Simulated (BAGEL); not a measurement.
**HF/STO-3G (density fitting with qzvpp-jkfit) run of CH5ClSi ((chlorosilyl)methane)**

Aim: the vertical ionisation energy of CH5ClSi ((chlorosilyl)methane) at HF/STO-3G (density fitting with qzvpp-jkfit), from 2 runs. 

Program for the calculation: BAGEL 1.2.2.

8 further runs of the same task are left out: 6 that didn't finish, 2 set aside as unsound or not needed.

### Step 1. Starting point

CH5ClSi: 8 atoms, total charge 0, spin state singlet. SMILES: `C[SiH2]Cl`. The coordinates come from a PBE0-D4/def2-TZVP relaxation.

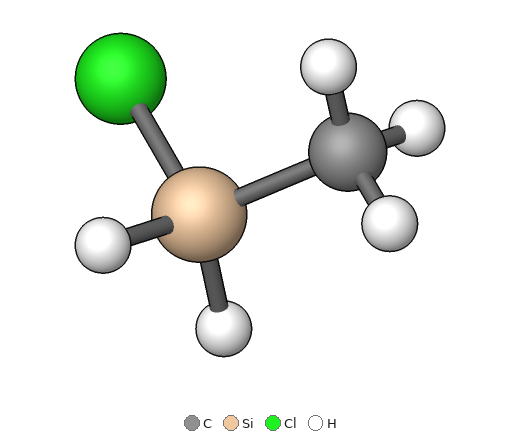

The structure, seen from a chosen angle (carbon grey, silicon light orange, chlorine green, hydrogen white).

### Step 2. A single-point energy at HF/STO-3G (density fitting with qzvpp-jkfit)

Input file job.json:

```json
{ "bagel" : [

{
  "title" : "molecule",
  "basis" : "sto-3g",
  "df_basis" : "qzvpp-jkfit",
  "angstrom" : true,
  "geometry" : [
    { "atom" : "C", "xyz" : [   -0.612000,    0.785400,   -0.173000 ] },
    { "atom" : "Si", "xyz" : [    0.439700,   -0.728800,    0.049300 ] },
    { "atom" : "Cl", "xyz" : [    1.888000,   -0.363900,    1.471100 ] },
    { "atom" : "H", "xyz" : [   -1.381300,    0.598900,   -0.927600 ] },
    { "atom" : "H", "xyz" : [   -0.006500,    1.632700,   -0.500600 ] },
    { "atom" : "H", "xyz" : [   -1.105800,    1.054800,    0.762800 ] },
    { "atom" : "H", "xyz" : [    1.139100,   -1.095500,   -1.206300 ] },
    { "atom" : "H", "xyz" : [   -0.361200,   -1.883600,    0.524300 ] }
  ]
},
{ "title" : "hf" },
{ "title" : "print", "file" : "orbitals.molden", "orbitals" : true }

]}
```

Launch:

```bash
$ BAGEL_NUM_THREADS=1 BAGEL job.json > job.out
```

Log:

```text
* using 1 threads per process

  ===============================================================
  ===============================================================

  *** Geometry ***

  { "atom" : "C", "xyz" : [     -1.156512,      1.484191,     -0.326923 ] },
  { "atom" : "Si", "xyz" : [      0.830913,     -1.377232,      0.093163 ] },
  { "atom" : "Cl", "xyz" : [      3.567803,     -0.687671,      2.779976 ] },
  { "atom" : "H", "xyz" : [     -2.610279,      1.131757,     -1.752910 ] },
  { "atom" : "H", "xyz" : [     -0.012283,      3.085356,     -0.945997 ] },
  { "atom" : "H", "xyz" : [     -2.089659,      1.993283,      1.441483 ] },
  { "atom" : "H", "xyz" : [      2.152587,     -2.070195,     -2.279577 ] },
  { "atom" : "H", "xyz" : [     -0.682569,     -3.559488,      0.990783 ] },

  Number of auxiliary basis functions:      421

  Since a DF basis is specified, we compute 2- and 3-index integrals:
    o Being stored without compression. Storage requirement is 0.003 GB

  Number of basis functions:       28
  Number of electrons      :       42

    * METHOD: MOLECULE                             0.12

  *** RHF ***

  === Nuclear Repulsion ===
   147.7059479230

      * DIIS with orbital gradients will be used.

  === RHF iteration (sto-3g) ===
      0       -780.53492021          0.00902155           0.01
      1       -780.57044376          0.00166495           0.01
      2       -780.57153927          0.00038673           0.01
      3       -780.57161801          0.00004656           0.01
      4       -780.57161896          0.00001024           0.01
      5       -780.57161901          0.00000205           0.01
      6       -780.57161901          0.00000025           0.01
      7       -780.57161901          0.00000004           0.01
      8       -780.57161901          0.00000001           0.01
    * SCF iteration converged.

    * Permanent dipole moment:
           (    0.881386,     0.093751,     0.806917) a.u.

    * METHOD: HF                                   0.20

    * METHOD: PRINT                                0.00

  ===============================================================
```

Run time: 0.44 s. Hardware: 1 thread of Arm Neoverse V1, shared host; peak memory 0.081 GiB.

### Step 3. The doublet cation

Input file job.json:

```json
{ "bagel": [

{
  "title": "molecule",
  "basis": "sto-3g",
  "df_basis": "qzvpp-jkfit",
  "angstrom": true,
  "geometry": [
    { "atom": "C", "xyz": [      -0.612000,       0.785400,      -0.173000 ] },
    { "atom": "Si", "xyz": [       0.439700,      -0.728800,       0.049300 ] },
    { "atom": "Cl", "xyz": [       1.888000,      -0.363900,       1.471100 ] },
    { "atom": "H", "xyz": [      -1.381300,       0.598900,      -0.927600 ] },
    { "atom": "H", "xyz": [      -0.006500,       1.632700,      -0.500600 ] },
    { "atom": "H", "xyz": [      -1.105800,       1.054800,       0.762800 ] },
    { "atom": "H", "xyz": [       1.139100,      -1.095500,      -1.206300 ] },
    { "atom": "H", "xyz": [      -0.361200,      -1.883600,       0.524300 ] }
  ]
},

{
  "title": "uhf",
  "charge": 1,
  "nopen": 1
},

{
  "title": "print",
  "file": "orbitals.molden",
  "orbitals": true
}

]}
```

Launch:

```bash
$ BAGEL_NUM_THREADS=1 BAGEL job.json > job.out
```

Log:

```text
* using 1 threads per process

  ===============================================================
  ===============================================================

  *** Geometry ***

  { "atom" : "C", "xyz" : [     -1.156512,      1.484191,     -0.326923 ] },
  { "atom" : "Si", "xyz" : [      0.830913,     -1.377232,      0.093163 ] },
  { "atom" : "Cl", "xyz" : [      3.567803,     -0.687671,      2.779976 ] },
  { "atom" : "H", "xyz" : [     -2.610279,      1.131757,     -1.752910 ] },
  { "atom" : "H", "xyz" : [     -0.012283,      3.085356,     -0.945997 ] },
  { "atom" : "H", "xyz" : [     -2.089659,      1.993283,      1.441483 ] },
  { "atom" : "H", "xyz" : [      2.152587,     -2.070195,     -2.279577 ] },
  { "atom" : "H", "xyz" : [     -0.682569,     -3.559488,      0.990783 ] },

  Number of auxiliary basis functions:      421

  Since a DF basis is specified, we compute 2- and 3-index integrals:
    o Being stored without compression. Storage requirement is 0.003 GB

  Number of basis functions:       28
  Number of electrons      :       42

    * METHOD: MOLECULE                             0.12

  *** Open-shell HF ***

  === Nuclear Repulsion ===
   147.7059479230

      * DIIS with orbital gradients will be used.

  === UHF iteration (sto-3g) ===
      0       -780.09029946          0.03312099           0.03
      1       -780.19358257          0.01412112           0.03
      2       -780.20841739          0.00484080           0.03
      3       -780.21263852          0.00272845           0.03
      4       -780.21585746          0.00282036           0.03
      5       -780.21073391          0.00271292           0.03
      6       -780.19868926          0.00460249           0.03
      7       -780.20710917          0.00361375           0.03
      8       -780.21272911          0.00361556           0.03
      9       -780.21235161          0.00359042           0.03
     10       -780.21658843          0.00328230           0.03
     11       -780.21544516          0.00326694           0.03
     12       -780.19875058          0.00293133           0.03
     13       -780.22056038          0.00262923           0.03
     14       -780.22287112          0.00240352           0.03
     15       -780.22191198          0.00250635           0.03
     16       -780.20166077          0.00246208           0.03
     17       -780.20347746          0.00212635           0.03
     18       -780.19719128          0.00455541           0.03
     19       -780.21531426          0.00274387           0.03
     20       -780.21931376          0.00268458           0.03
     21       -780.21857298          0.00294335           0.03
     22       -780.20617505          0.00529860           0.03
     23       -780.21685474          0.00336630           0.03
     24       -780.19035159          0.00960465           0.03
     25       -780.21466049          0.00312404           0.03
     26       -780.21663515          0.00304493           0.03
     27       -780.21532186          0.00330508           0.03
     28       -780.22017324          0.00288312           0.03
     29       -780.21772742          0.00291668           0.03
     30       -780.21638282          0.00248805           0.03
     31       -780.21748734          0.00248459           0.03
     32       -780.21147854          0.00248015           0.03
     33       -780.21208427          0.00250084           0.03
     34       -780.20254498          0.00356628           0.03
     35       -780.18079294          0.01192451           0.03
     36       -780.17036520          0.01447096           0.03
     37       -780.19935534          0.00453809           0.03
     38       -780.19790949          0.00456295           0.03
     39       -780.21255014          0.00278473           0.03
     40       -780.20704750          0.00273303           0.03
     41       -780.22307152          0.00240263           0.03
     42       -780.22102724          0.00252544           0.03
     43       -780.21782184          0.00272627           0.03
     44       -780.22404711          0.00288695           0.03
     45       -780.21144800          0.00221297           0.03
     46       -780.23164269          0.00176040           0.03
     47       -780.22577233          0.00966058           0.03
     48       -780.22498754          0.01008349           0.03
     49       -780.23559420          0.00277094           0.03
     50       -780.22905035          0.00412721           0.03
     51       -780.23697300          0.00040002           0.03
     52       -780.23707378          0.00016696           0.03
     53       -780.23710884          0.00003677           0.03
     54       -780.23711282          0.00002075           0.03
     55       -780.23711409          0.00002113           0.03
     56       -780.23711434          0.00000595           0.03
     57       -780.23711438          0.00000167           0.03
     58       -780.23711439          0.00000050           0.03
     59       -780.23711439          0.00000033           0.03
     60       -780.23711439          0.00000018           0.03
     61       -780.23711439          0.00000015           0.03
     62       -780.23711439          0.00000015           0.03
     63       -780.23711439          0.00000015           0.03
     64       -780.23711439          0.00000015           0.03
     65       -780.23711439          0.00000014           0.03
     66       -780.23711439          0.00000013           0.03
     67       -780.23711440          0.00000011           0.03
     68       -780.23711440          0.00000006           0.03
     69       -780.23711440          0.00000004           0.03
     70       -780.23711440          0.00000003           0.03
     71       -780.23711440          0.00000002           0.03
     72       -780.23711440          0.00000001           0.03
    * SCF iteration converged.

    * S^2 (UHF) is 0.7531

    * Permanent dipole moment:
           (   -0.086568,     0.274571,     0.049870) a.u.

    * METHOD: UHF                                  2.11

    * METHOD: PRINT                                0.00

  ===============================================================
```

Run time: 2.4 s. Hardware: 1 thread of Arm Neoverse V1, shared host; peak memory 0.081 GiB.

### Step 4. What came out

Level: HF/STO-3G (density fitting with qzvpp-jkfit).

| quantity | value |
| --- | --- |
| singlet CH5ClSi: total energy | -780.57162 Eh |
| singlet CH5ClSi: dipole moment | 3.05 D |
| singlet CH5ClSi: HOMO energy | -9.94 eV |
| singlet CH5ClSi: LUMO energy | 9.71 eV |
| singlet CH5ClSi: HOMO–LUMO gap | 19.65 eV |
| doublet cation: total energy | -780.23711 Eh |
| doublet cation: ⟨S²⟩ | 0.753 |
| vertical ionisation energy (to the doublet cation) | 9.102 eV |

The vertical ionisation energy comes to 9.10 eV (878 kJ/mol). −ε(HOMO) before ionisation, 9.94 eV, is 0.83 eV above this ionisation energy. In a minimal basis such a difference can be off by several eV, whatever the method.
